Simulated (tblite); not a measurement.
## Geometry relaxation, with input and output: AsH$_{4}$ (charge +1)

AsH$_{4}$, charge +1, SMILES [AsH4+], computed with GFN2-xTB geometry optimisation, gas phase (tblite 0.8.0).

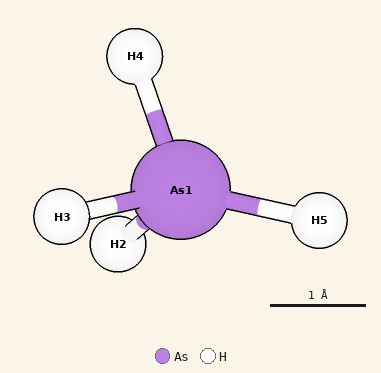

Fig. 1: The input geometry (ball-and-stick view, seen at a tilt; atoms are numbered from 1 in the order of the input).

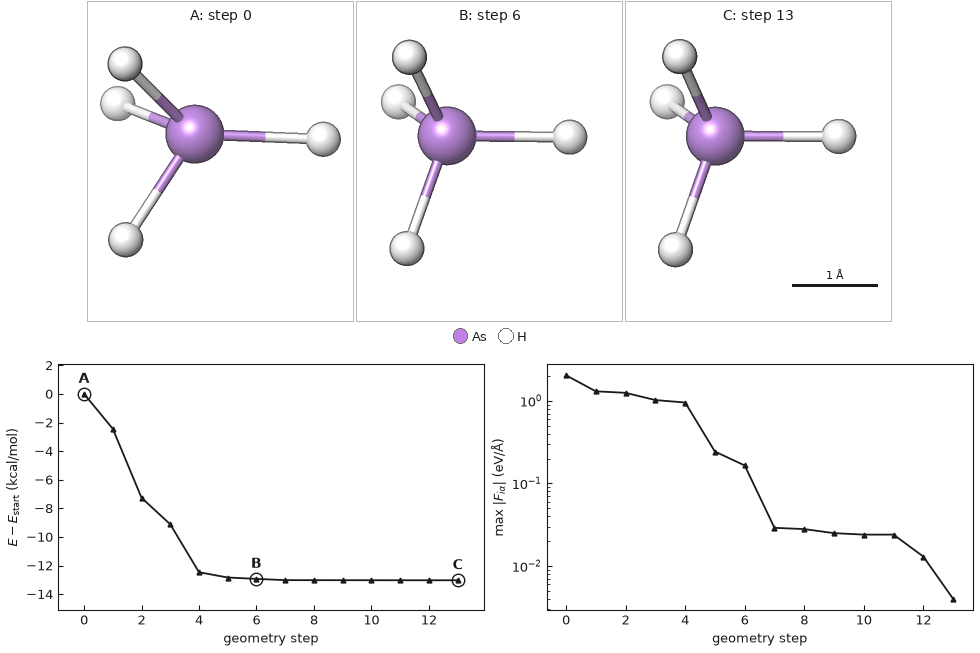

Fig. 2: Frames of the relaxation (ball-and-stick view, seen at a tilt) above the curves, on which the letters mark them (steps are counted from 0).

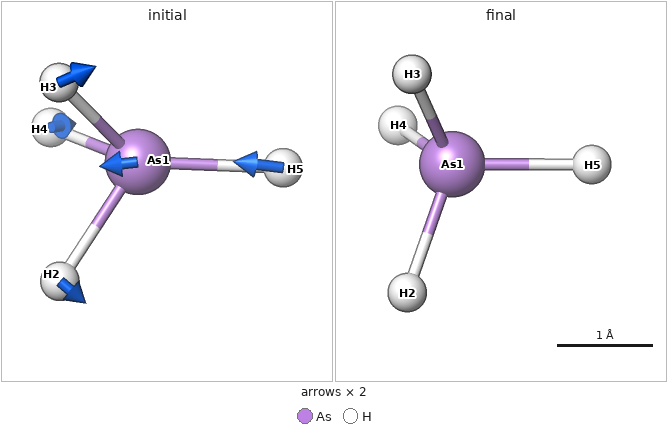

Fig. 3: Before (left) and after (right) the relaxation, at one scale (ball-and-stick view, seen at a tilt). The blue arrows give the displacements, magnified 2 times. After 13 geometry steps the energy has fallen by 13.0 kcal/mol. The largest force component goes from 2 to 0.004 eV/Å. H5 moves most after the best rigid fit: 0.27 Å. Largest moves by element: H 0.27 Å, As 0.21 Å. Distances before and after: As1–H2 1.539 → 1.472 Å, As1–H3 1.519 → 1.472 Å. Among the angles that change: H3–As1–H5 128.4° → 109.5°, H2–As1–H3 91.0° → 109.4°, H2–As1–H4 92.3° → 109.5°. (Atoms are counted from 1 in the order of the input.)

The input that produced these results follows, with the program's output.

### Input
```
{"job": {"kind": "relax", "xc": "GFN2-xTB", "basis": "xTB"}, "charge": 1, "multiplicity": 1}
As     0.026400    -0.016100     0.620100
H     -0.766300    -0.998900    -0.260300
H     -0.477900     1.163100    -0.193800
H      1.259000    -0.129000    -0.256800
H      0.068400    -0.171900     2.147200
```

The first line tells a small driver script what to run in tblite; the rest is the geometry in Å.

Launch command:
```bash
OMP_NUM_THREADS=1 python <driver script> task.json out
```

### Output
```
step      E/eV     max force
  0    -105.58933    2.054
  1    -105.69502    1.319
  2    -105.90424    1.262
  3    -105.98464    1.090
  4    -106.12993    0.953
  5    -106.14592    0.254
  6    -106.15012    0.174
  7    -106.15394    0.031
  8    -106.15400    0.029
  9    -106.15409    0.031
 10    -106.15416    0.033
 11    -106.15426    0.026
 12    -106.15430    0.016
 13    -106.15431    0.004
```

### Trajectory as extended XYZ (Å, eV, eV/Å), 14 frames, from step=0 to step=13
```
5
Properties=species:S:1:pos:R:3:forces:R:3 step=0 energy=-105.58933
As    0.0264   -0.0161    0.6201   -0.1560  -0.2180  -2.0360
H    -0.7663   -0.9989   -0.2603    0.1320   0.0160   1.0390
H    -0.4779    1.1631   -0.1938   -0.0720   0.1360   1.0510
H     1.2590   -0.1290   -0.2568    0.1370  -0.1210   0.9360
H     0.0684   -0.1719    2.1472   -0.0420   0.1870  -0.9910
5
Properties=species:S:1:pos:R:3:forces:R:3 step=1 energy=-105.69502
As    0.0242   -0.0192    0.5910   -0.1100  -0.1760  -1.3030
H    -0.7644   -0.9986   -0.2455    0.0020  -0.1360   0.8110
H    -0.4789    1.1651   -0.1788   -0.1210   0.2490   0.8740
H     1.2609   -0.1307   -0.2434    0.2770  -0.1290   0.7390
H     0.0678   -0.1693    2.1330   -0.0480   0.1920  -1.1210
5
Properties=species:S:1:pos:R:3:forces:R:3 step=2 energy=-105.90424
As    0.0161   -0.0319    0.4933    0.2270   0.2900   1.0370
H    -0.7631   -1.0068   -0.1867   -0.6880  -0.9590  -0.1370
H    -0.4869    1.1814   -0.1161   -0.2970   0.6560   0.2800
H     1.2790   -0.1397   -0.1900    0.8190  -0.1550   0.0690
H     0.0645   -0.1559    2.0559   -0.0610   0.1680  -1.2490
5
Properties=species:S:1:pos:R:3:forces:R:3 step=3 energy=-105.98464
As    0.0170   -0.0312    0.4756    0.1880   0.2380   1.0130
H    -0.7727   -1.0232   -0.1701   -0.6310  -0.8720  -0.1710
H    -0.4935    1.1957   -0.0921   -0.2820   0.6270   0.1860
H     1.2962   -0.1446   -0.1718    0.7770  -0.1380  -0.0070
H     0.0626   -0.1494    2.0149   -0.0520   0.1450  -1.0210
5
Properties=species:S:1:pos:R:3:forces:R:3 step=4 energy=-106.12993
As    0.0225   -0.0263    0.4206   -0.0820  -0.0200  -0.7840
H    -0.8212   -1.1030   -0.1073   -0.0450  -0.0680  -0.0610
H    -0.5253    1.2647    0.0047   -0.0590   0.1370  -0.0200
H     1.3792   -0.1668   -0.1018    0.1740  -0.0260  -0.0870
H     0.0545   -0.1214    1.8403    0.0120  -0.0220   0.9530
5
Properties=species:S:1:pos:R:3:forces:R:3 step=5 energy=-106.14592
As    0.0211   -0.0268    0.4256   -0.0140  -0.0240  -0.0960
H    -0.8144   -1.0912   -0.1205   -0.1270  -0.1820  -0.0620
H    -0.5208    1.2550   -0.0133   -0.0950   0.2150   0.0150
H     1.3677   -0.1633   -0.1161    0.2430  -0.0410  -0.0610
H     0.0560   -0.1265    1.8807   -0.0070   0.0320   0.2040
5
Properties=species:S:1:pos:R:3:forces:R:3 step=6 energy=-106.15012
As    0.0209   -0.0270    0.4202   -0.0020  -0.0220  -0.0550
H    -0.8181   -1.0968   -0.1192   -0.0880  -0.1290  -0.0520
H    -0.5235    1.2609   -0.0096   -0.0670   0.1500   0.0150
H     1.3746   -0.1648   -0.1146    0.1650  -0.0310  -0.0470
H     0.0556   -0.1250    1.8796   -0.0080   0.0320   0.1390
5
Properties=species:S:1:pos:R:3:forces:R:3 step=7 energy=-106.15394
As    0.0208   -0.0278    0.4096    0.0090  -0.0150   0.0200
H    -0.8260   -1.1091   -0.1173    0.0010  -0.0080  -0.0250
H    -0.5293    1.2736   -0.0018   -0.0040   0.0030   0.0170
H     1.3893   -0.1680   -0.1121    0.0030  -0.0090  -0.0180
H     0.0547   -0.1216    1.8780   -0.0080   0.0290   0.0060
5
Properties=species:S:1:pos:R:3:forces:R:3 step=8 energy=-106.15400
As    0.0210   -0.0280    0.4102    0.0060  -0.0140   0.0130
H    -0.8260   -1.1092   -0.1180    0.0050  -0.0020  -0.0190
H    -0.5293    1.2737   -0.0020   -0.0010  -0.0040   0.0200
H     1.3894   -0.1681   -0.1127   -0.0020  -0.0080  -0.0130
H     0.0546   -0.1212    1.8789   -0.0080   0.0280   0.0000
5
Properties=species:S:1:pos:R:3:forces:R:3 step=9 energy=-106.15409
As    0.0214   -0.0287    0.4118   -0.0030  -0.0060  -0.0100
H    -0.8258   -1.1093   -0.1201    0.0120   0.0070  -0.0060
H    -0.5294    1.2735   -0.0018    0.0050  -0.0170   0.0250
H     1.3892   -0.1685   -0.1144   -0.0090  -0.0070  -0.0040
H     0.0542   -0.1198    1.8808   -0.0060   0.0230  -0.0050
5
Properties=species:S:1:pos:R:3:forces:R:3 step=10 energy=-106.15416
As    0.0216   -0.0294    0.4124   -0.0050   0.0000  -0.0200
H    -0.8255   -1.1094   -0.1213    0.0130   0.0090  -0.0010
H    -0.5294    1.2732   -0.0008    0.0070  -0.0210   0.0240
H     1.3891   -0.1689   -0.1153   -0.0100  -0.0060   0.0010
H     0.0538   -0.1183    1.8814   -0.0050   0.0170  -0.0040
5
Properties=species:S:1:pos:R:3:forces:R:3 step=11 energy=-106.15426
As    0.0220   -0.0306    0.4127   -0.0050   0.0090  -0.0240
H    -0.8247   -1.1096   -0.1233    0.0090   0.0060   0.0040
H    -0.5294    1.2723    0.0020    0.0070  -0.0180   0.0140
H     1.3889   -0.1700   -0.1166   -0.0090  -0.0030   0.0050
H     0.0528   -0.1149    1.8816   -0.0010   0.0050   0.0000
5
Properties=species:S:1:pos:R:3:forces:R:3 step=12 energy=-106.15430
As    0.0221   -0.0310    0.4120   -0.0020   0.0090  -0.0130
H    -0.8243   -1.1097   -0.1237    0.0030   0.0010   0.0030
H    -0.5294    1.2718    0.0039    0.0030  -0.0080   0.0050
H     1.3889   -0.1706   -0.1168   -0.0050  -0.0020   0.0030
H     0.0523   -0.1132    1.8810    0.0000   0.0000   0.0020
5
Properties=species:S:1:pos:R:3:forces:R:3 step=13 energy=-106.15431
As    0.0220   -0.0309    0.4114    0.0000   0.0040  -0.0020
H    -0.8242   -1.1098   -0.1235    0.0010  -0.0010   0.0000
H    -0.5293    1.2717    0.0045    0.0000  -0.0010   0.0000
H     1.3889   -0.1707   -0.1165   -0.0010  -0.0010   0.0010
H     0.0523   -0.1130    1.8805    0.0000  -0.0010   0.0010
```

### Results in brief

| quantity | value |
| --- | --- |
| outcome | converged |
| total energy | −106.1543 eV |
| hardware | 1 CPU thread, shared host |
| peak memory | 0.47 GiB |

Timing: the GFN2-xTB geometry optimisation behind this (5 atoms in its input) took 0.02 s of wall time on one thread of Arm Neoverse V2. The machine was shared with other jobs.
